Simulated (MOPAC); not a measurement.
**TaSF3 (SMILES [F][Ta]([F])([F])=[S]) at PM7 (COSMO water)**

Aim: the vertical electron affinity of TaSF3 at PM7 (COSMO water), from 2 runs. 

The calculation is run with MOPAC 23.2.5.

4 further runs of the same task are left out: 1 that didn't finish, 3 set aside as unsound or not needed.

### 1 The system as given

TaSF3 has 5 atoms, charge 0, and is taken as a singlet. SMILES: `[F][Ta]([F])([F])=[S]`. Geometry: a GFN2-xTB relaxation, a rough one for these elements and not checked as a minimum.

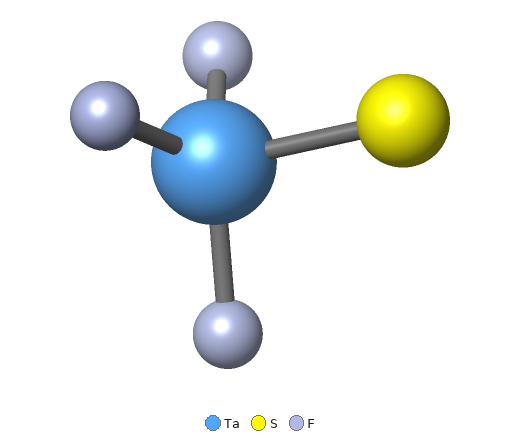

Viewed from a chosen angle; tantalum blue, sulfur yellow, fluorine light blue.

### 2 Energy and one-electron properties at PM7 (COSMO water)

mol.xyz

```xyz
5
F3STa
Ta     0.000190     0.000920    -0.232280
S      0.011700    -0.018780     2.005450
F      1.809760     0.011980    -0.596790
F     -0.912900     1.569790    -0.577650
F     -0.908740    -1.563900    -0.598740
```

f3sta.mop

```
PM7 ENPART EPS=78.4 ITRY=300 SHIFT=20 1SCF MULLIK VECTORS AUX(PRECISION=6) THREADS=1
F3STa

Ta  0.00019 1  0.00092 1 -0.23228 1
S   0.01170 1 -0.01878 1  2.00545 1
F   1.80976 1  0.01198 1 -0.59679 1
F  -0.91290 1  1.56979 1 -0.57765 1
F  -0.90874 1 -1.56390 1 -0.59874 1
```

Launch:

```console
obabel mol.xyz -omop -xk "PM7 ENPART EPS=78.4 ITRY=300 SHIFT=20 1SCF MULLIK VECTORS AUX(PRECISION=6) THREADS=1" -O f3sta.mop
mopac f3sta.mop
```

f3sta.out:

```text
MOPAC v23.2.5
PM7 CALCULATION RESULTS

 *  PM7        - The PM7 Hamiltonian to be used
 *  EPS=78.4   - USE COSMO IMPLICIT SOLVATION MODEL
 *  1SCF       - DO 1 SCF AND THEN STOP
 *  THREADS=1  - MULTI-THREADING NOT USED
 *  SHIFT      - A DAMPING FACTOR OF   20.00 DEFINED
 *  ITRY=      - DO A MAXIMUM OF   300 ITERATIONS FOR SCF
 *  AUX        - OUTPUT AUXILIARY INFORMATION
 *  ENPART     - ENERGY TO BE PARTITIONED INTO COMPONENTS
 *  VECTORS    - FINAL EIGENVECTORS TO BE PRINTED
 *  MULLIK     - THE MULLIKEN ANALYSIS TO BE PERFORMED
PM7 ENPART EPS=78.4 ITRY=300 SHIFT=20 1SCF MULLIK VECTORS AUX(PRECISION=6) THREADS=1
 F3STa

   ATOM   CHEMICAL          X               Y               Z
  NUMBER   SYMBOL      (ANGSTROMS)     (ANGSTROMS)     (ANGSTROMS)

     1      Ta          0.00019000  *   0.00092000  *  -0.23228000  *
     2       S          0.01170000  *  -0.01878000  *   2.00545000  *
     3       F          1.80976000  *   0.01198000  *  -0.59679000  *
     4       F         -0.91290000  *   1.56979000  *  -0.57765000  *
     5       F         -0.90874000  *  -1.56390000  *  -0.59874000  *

          CARTESIAN COORDINATES

    NO.       ATOM           X           Y           Z

     1        Ta          0.0002      0.0009     -0.2323
     2         S          0.0117     -0.0188      2.0055
     3         F          1.8098      0.0120     -0.5968
     4         F         -0.9129      1.5698     -0.5777
     5         F         -0.9087     -1.5639     -0.5987

           Empirical Formula: Ta S F3  =     5 atoms

      MOLECULAR POINT GROUP   :   C3v

      RHF CALCULATION, NO. OF DOUBLY OCCUPIED LEVELS = 16

 ALL CONVERGERS ARE NOW FORCED ON
 SHIFT=10, PULAY ON, CAMP-KING ON
 AND ITERATION COUNTER RESET

 -------------------------------------------------------------------------------
 PM7 ENPART EPS=78.4 ITRY=300 SHIFT=20 1SCF MULLIK VECTORS AUX(PRECISION=6) THREADS=1
 F3STa

     1SCF WAS SPECIFIED, SO BFGS WAS NOT USED
     SCF FIELD WAS ACHIEVED

                              PM7 CALCULATION

          FINAL HEAT OF FORMATION =       -270.41741 KCAL/MOL =   -1131.42646 KJ/MOL
          VAN DER WAALS AREA      =        123.33 SQUARE ANGSTROMS

          DIELECTRIC ENERGY       =         -0.23061 EV
          COSMO AREA              =        123.33 SQUARE ANGSTROMS
          COSMO VOLUME            =        115.38 CUBIC ANGSTROMS

          IONIZATION POTENTIAL    =          9.611223 EV
          HOMO LUMO ENERGIES (EV) =         -9.611 -0.963
          NO. OF FILLED LEVELS    =         16
          MOLECULAR WEIGHT        =        270.0031         POINT GROUP:  C3v

          MOLECULAR DIMENSIONS (Angstroms)

            Atom       Atom       Distance
            F     4    S     2     3.17031
            F     3    F     5     3.14223
            S     2    F     5     2.22232

          SCF CALCULATIONS        =          2

          WALL-CLOCK TIME         =      0.055 SECONDS
          COMPUTATION TIME        =      0.048 SECONDS

   ATOM   CHEMICAL          X               Y               Z
  NUMBER   SYMBOL      (ANGSTROMS)     (ANGSTROMS)     (ANGSTROMS)

     1      Ta          0.00019000  *   0.00092000  *  -0.23228000  *
     2       S          0.01170000  *  -0.01878000  *   2.00545000  *
     3       F          1.80976000  *   0.01198000  *  -0.59679000  *
     4       F         -0.91290000  *   1.56979000  *  -0.57765000  *
     5       F         -0.90874000  *  -1.56390000  *  -0.59874000  *

                             CARTESIAN COORDINATES

   1   Ta        0.000190000     0.000920000    -0.232280000
   2    S        0.011700000    -0.018780000     2.005450000
   3    F        1.809760000     0.011980000    -0.596790000
   4    F       -0.912900000     1.569790000    -0.577650000
   5    F       -0.908740000    -1.563900000    -0.598740000

           Empirical Formula: Ta S F3  =     5 atoms

      MOLECULAR POINT GROUP   :   C3v

                EIGENVECTORS

   Root No.       8         9        10        11        12        13        14        15

                 3 e       3 a1      4 a1      1 a2      4 e       4 e       5 a1      5 e

               -15.368   -14.769   -13.867   -13.429   -13.196   -13.189   -10.405    -9.618

  S  Ta    1    0.0036   -0.3889   -0.1742    0.0001   -0.0005   -0.0006   -0.4350   -0.0009
  Px Ta    1    0.0061    0.0002    0.0002    0.0008   -0.0671    0.0310    0.0001   -0.0059
  Py Ta    1   -0.0153    0.0000   -0.0003    0.0003   -0.0310   -0.0667    0.0001    0.0211
  Pz Ta    1   -0.0002    0.0057    0.0298   -0.0000    0.0000   -0.0006   -0.0265    0.0001
  x2 Ta    1    0.1107    0.0030    0.0001    0.0010   -0.0509    0.0240    0.0001    0.0021
  xz Ta    1   -0.1053    0.0011   -0.0006   -0.0000    0.0222   -0.0098   -0.0020   -0.1012
  z2 Ta    1    0.0028    0.2249   -0.1311    0.0001   -0.0001    0.0018   -0.4086    0.0050
  yz Ta    1    0.2629   -0.0026    0.0023    0.0001    0.0104    0.0217    0.0045    0.3624
  xy Ta    1    0.2803    0.0031    0.0003    0.0001    0.0228    0.0519    0.0001    0.0011
  S   S    2    0.0008   -0.0797    0.1023   -0.0001    0.0001   -0.0007    0.1872    0.0004
  Px  S    2   -0.0474   -0.0002    0.0009    0.0003   -0.0112    0.0051    0.0059   -0.2225
  Py  S    2    0.1174    0.0001   -0.0008    0.0002   -0.0052   -0.0109   -0.0086    0.7981
  Pz  S    2    0.0010    0.0484    0.1132   -0.0001    0.0003   -0.0007    0.7295    0.0109
  x2  S    2    0.0024    0.0001   -0.0000    0.0000   -0.0008    0.0004    0.0000   -0.0004
  xz  S    2    0.0056    0.0001   -0.0001    0.0000   -0.0013    0.0006   -0.0002    0.0007
  z2  S    2   -0.0003    0.0048   -0.0060    0.0000   -0.0000    0.0000   -0.0155   -0.0000
  yz  S    2   -0.0138   -0.0001    0.0001   -0.0000   -0.0006   -0.0013    0.0004   -0.0024
  xy  S    2    0.0062    0.0001    0.0000    0.0000    0.0004    0.0008    0.0000   -0.0015
  S   F    3   -0.0363    0.0251   -0.0186   -0.0001    0.0022   -0.0011   -0.0348   -0.0083
  Px  F    3   -0.1960    0.4370    0.2656   -0.0104    0.5125   -0.2314   -0.1265    0.0381
  Py  F    3    0.3842    0.0104   -0.0017    0.5764   -0.1803   -0.4190   -0.0003    0.0551
  Pz  F    3   -0.1114   -0.2626    0.4895    0.0075   -0.3369    0.1506   -0.0905    0.0795
  S   F    4    0.0957    0.0267   -0.0184    0.0001   -0.0003    0.0028   -0.0349    0.0304
  Px  F    4   -0.2016   -0.2251   -0.1320   -0.4984   -0.3701   -0.3194    0.0623    0.0831
  Py  F    4    0.4633    0.3840    0.2257   -0.2892   -0.2761    0.4658   -0.1068   -0.1134
  Pz  F    4    0.3154   -0.2577    0.4903   -0.0015    0.0333   -0.3641   -0.0913   -0.2895
  S   F    5   -0.0605    0.0255   -0.0187   -0.0001   -0.0019   -0.0014   -0.0348   -0.0218
  Px  F    5   -0.1191   -0.2287   -0.1300    0.4980    0.0099    0.4846    0.0631   -0.0856
  Py  F    5    0.4424   -0.3754   -0.2317   -0.2958    0.5245    0.0908    0.1092   -0.0684
  Pz  F    5   -0.1876   -0.2638    0.4875   -0.0072    0.3041    0.2102   -0.0901    0.2087

   Root No.      16        17        18        19        20        21        22        23

                 5 e       6 a1      6 e       6 e       7 a1      7 e       7 e       8 e

                -9.611    -0.963     0.044     0.058     1.428     1.507     1.521     2.840

  S  Ta    1    0.0006    0.7805   -0.0041    0.0019    0.0312   -0.0005   -0.0005   -0.0002
  Px Ta    1    0.0210   -0.0001   -0.0064    0.0174   -0.0033   -0.0363   -0.0152    0.0057
  Py Ta    1    0.0058   -0.0001    0.0172    0.0065    0.0024   -0.0154    0.0364    0.0019
  Pz Ta    1    0.0000    0.0071    0.0001    0.0000    0.0016   -0.0000    0.0002   -0.0000
  x2 Ta    1    0.0034   -0.0027   -0.0547    0.1635    0.0684    0.7765    0.3192   -0.1403
  xz Ta    1    0.3610   -0.0046   -0.2533    0.6761   -0.0063   -0.1376   -0.0513    0.0050
  z2 Ta    1   -0.0008   -0.2458    0.0127   -0.0024    0.6715   -0.0344   -0.0574    0.0001
  yz Ta    1    0.1006    0.0060    0.6779    0.2517   -0.0014   -0.0599    0.1276    0.0024
  xy Ta    1   -0.0027   -0.0024   -0.1561   -0.0619    0.0523   -0.3223    0.7771    0.0456
  S   S    2   -0.0002   -0.0128    0.0005   -0.0002   -0.2080    0.0106    0.0182   -0.0000
  Px  S    2    0.7989    0.0042    0.1712   -0.4580    0.0089    0.0691    0.0293   -0.0012
  Py  S    2    0.2230   -0.0058   -0.4592   -0.1708   -0.0093    0.0295   -0.0701   -0.0004
  Pz  S    2   -0.0035    0.4081   -0.0072    0.0019    0.4583   -0.0229   -0.0397   -0.0001
  x2  S    2    0.0015   -0.0002   -0.0083    0.0142    0.0127    0.1538    0.0625    0.9370
  xz  S    2   -0.0022    0.0015    0.1081   -0.2920    0.0141    0.1052    0.0467   -0.0416
  z2  S    2    0.0000    0.0729   -0.0062    0.0013    0.4736   -0.0254   -0.0457    0.0010
  yz  S    2   -0.0006   -0.0019   -0.2902   -0.1090   -0.0153    0.0446   -0.1107   -0.0176
  xy  S    2   -0.0004   -0.0002   -0.0196   -0.0041    0.0096   -0.0642    0.1531   -0.3047
  S   F    3    0.0299   -0.0408   -0.0066    0.0197    0.0516   -0.1478   -0.0664    0.0237
  Px  F    3   -0.1399    0.2124    0.0252   -0.0739   -0.0656    0.2151    0.0973   -0.0301
  Py  F    3    0.0167    0.0029    0.1054    0.0403   -0.0169    0.1025   -0.2353   -0.0132
  Pz  F    3   -0.2867   -0.0754    0.0828   -0.2208    0.0880   -0.0578   -0.0327    0.0142
  S   F    4   -0.0079   -0.0413    0.0210   -0.0038    0.0789    0.0159    0.1492   -0.0050
  Px  F    4    0.0302   -0.1079    0.0548    0.0888    0.0629    0.2321    0.0825   -0.0376
  Py  F    4    0.0596    0.1841   -0.0564    0.0675   -0.0873    0.1076   -0.2060   -0.0145
  Pz  F    4    0.0752   -0.0766   -0.2320    0.0396    0.0982    0.0022    0.0477   -0.0030
  S   F    5   -0.0222   -0.0410   -0.0127   -0.0167    0.0623    0.1211   -0.1015   -0.0185
  Px  F    5   -0.0162   -0.1086   -0.0986    0.0321    0.0641    0.2249    0.1006   -0.0355
  Py  F    5   -0.1110   -0.1825    0.0008   -0.0903    0.0568    0.0748   -0.2286   -0.0066
  Pz  F    5    0.2117   -0.0766    0.1510    0.1805    0.0922    0.0406   -0.0459   -0.0110

              NET ATOMIC CHARGES AND DIPOLE CONTRIBUTIONS

  ATOM NO.   TYPE          CHARGE      No. of ELECS.   s-Pop       p-Pop       d-Pop
    1         Ta           1.013957        3.9860     0.76372     0.03298     3.18935
    2          S           0.103580        5.8964     1.88732     4.00564     0.00347
    3          F          -0.372207        7.3722     1.93136     5.44084
    4          F          -0.372552        7.3726     1.93162     5.44093
    5          F          -0.372779        7.3728     1.93142     5.44135
 DIPOLE           X         Y         Z       TOTAL
 POINT-CHG.     0.032    -0.035     3.039     3.040
 HYBRID        -0.005     0.011    -1.376     1.377
 SUM            0.027    -0.024     1.663     1.663

          ATOMIC ORBITAL ELECTRON POPULATIONS

     Atom    s        px        py        pz      x^2-y^2     xz        z^2       yz        xy
    1 Ta   0.76372   0.01445   0.01434   0.00419   0.47251   0.76709   0.70950   0.76839   0.47187
    2  S   1.88732   1.45634   1.45421   1.09509   0.00015   0.00120   0.00075   0.00121   0.00015
    3  F   1.93136   1.76067   1.83807   1.84210
    4  F   1.93162   1.81842   1.77980   1.84271
    5  F   1.93142   1.81804   1.78121   1.84210

            For more detail of energy partitioning, add keyword 'LARGE'

                    Total contribution from hydrogen bonds:         0.000 disp.:   -0.200 Tot:    -0.200 kcal/mol

***  SUMMARY OF ENERGY PARTITION  ***
 ---------------------------------------
     ONE-CENTER TERMS

 ELECTRON-NUCLEAR  (ONE-ELECTRON)        -2794.8943 EV
 ELECTRON-ELECTRON (TWO-ELECTRON)         1158.9437 EV

 TOTAL OF ONE-CENTER TERMS               -1635.9505 EV
 ---------------------------------------
     TWO-CENTER TERMS

 RESONANCE ENERGY                          -61.1325 EV
 EXCHANGE ENERGY                           -14.9524 EV

 EXCHANGE + RESONANCE ENERGY:              -76.0849 EV

 ELECTRON-ELECTRON REPULSION              1760.0754 EV
 ELECTRON-NUCLEAR ATTRACTION             -3558.3885 EV
 NUCLEAR-NUCLEAR REPULSION                1815.3097 EV

 TOTAL ELECTROSTATIC INTERACTION            16.9966 EV

 GRAND TOTAL OF TWO-CENTER TERMS           -59.0883 EV
 ---------------------------------------
 ETOT (EONE + ETWO)                      -1695.0389 EV

           MULLIKEN POPULATION ANALYSIS

        MULLIKEN POPULATIONS AND CHARGES

      NO.  ATOM   POPULATION      CHARGE
        1   Ta     3.767366      1.232634
        2    S     6.011302     -0.011302
        3    F     7.406888     -0.406888
        4    F     7.407022     -0.407022
        5    F     7.407422     -0.407422

 *                    *
 * JOB ENDED NORMALLY *
 *                    *

 TOTAL JOB TIME:             0.08 SECONDS

 == MOPAC DONE ==
```

It took 0.1 s on 1 thread of AMD EPYC 9R14 (Zen 4), shared host.

Atomic charges (e):

```
atom  program's own  Mulliken
 Ta1         +1.014    +1.233
  S2         +0.104    -0.011
  F3         -0.372    -0.407
  F4         -0.373    -0.407
  F5         -0.373    -0.407
```

(Continued in part 2 of 2.)
